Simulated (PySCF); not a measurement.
## Electronic structure of C6H10FN3 (SMILES CCCCn1cc(F)nn1) in real space

```xyz
20

C    -2.5557    1.1992    0.2214
C    -1.3060    0.3653    0.4733
C    -1.0193   -0.5770   -0.6939
C     0.2220   -1.4441   -0.4637
N     1.4110   -0.6383   -0.3900
C     2.0894   -0.2352    0.7071
C     3.0937    0.5501    0.1765
F     4.0503    1.1939    0.8313
N     2.9745    0.5837   -1.1554
N     1.9616   -0.1317   -1.4809
H    -2.7429    1.8669    1.0582
H    -2.4380    1.8000   -0.6770
H    -3.4242    0.5573    0.0936
H    -1.4389   -0.2183    1.3877
H    -0.4553    1.0336    0.6222
H    -1.8734   -1.2384   -0.8474
H    -0.8698    0.0025   -1.6065
H     0.1314   -2.0098    0.4664
H     0.3451   -2.1353   -1.3012
H     1.8396   -0.5137    1.7074
```

Geometry: GFN2-xTB.

Method: PBE0/pcSseg-1, SCF density, gas phase, non-relativistic in PySCF.

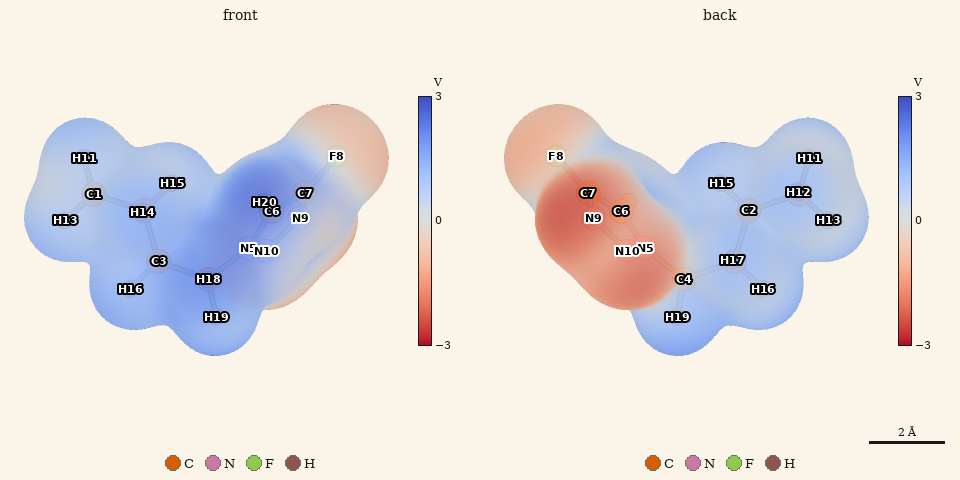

Figure 1. The molecular electrostatic potential painted on the density surface at 0.004 e/bohr³, seen from the front and from behind; the colour scale runs from red (negative) to blue (positive).

Question: Where is the surface potential most negative and most positive?

Answer: The most negative region (about −2.2 V) lies over N9, the most positive (about +2.2 V) over H20. N9 is a likely acceptor of a hydrogen bond.

Question: What dipole moment does the calculation give?

Answer: Its dipole moment is 5.33 D.

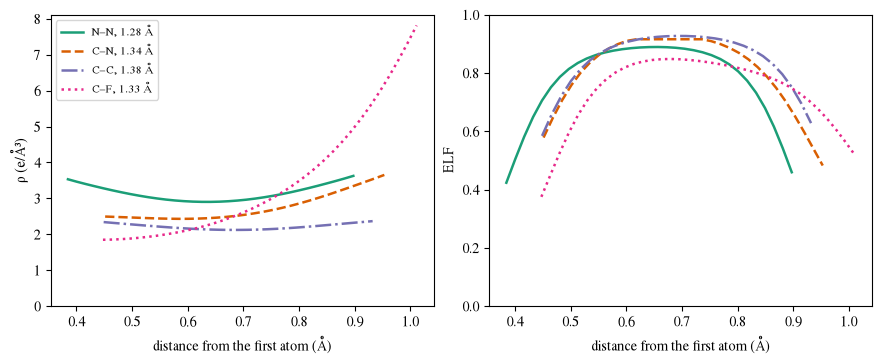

Figure 2. Electron density and ELF along straight lines between neighbouring atoms. The curves leave out the atomic cores.

Question: What can be read from the curves?

Answer: N–N (1.28 Å): ρ is about 2.9 e/Å³ halfway; the ELF peaks at about 0.90 between the atoms; a covalent bond.
C–N (1.34 Å): the density is about 2.5 e/Å³ at the midpoint; the ELF peaks at about 0.90 between the atoms, as expected for a covalent bond.
C–C (1.38 Å): ρ at the midpoint is about 2.1 e/Å³; the ELF peaks at about 0.95 between the atoms: a covalent bond.
C–F (1.33 Å): ρ is about 2.4 e/Å³ halfway; the ELF peaks at about 0.85 between the atoms (a polar covalent bond).

Cost: the PBE0/pcSseg-1 NMR shielding run behind this (20 atoms in its input) needed 61 s of wall time on one thread of Arm Neoverse V1, with a peak memory of 1 GiB. The host was shared, so the time is rough.
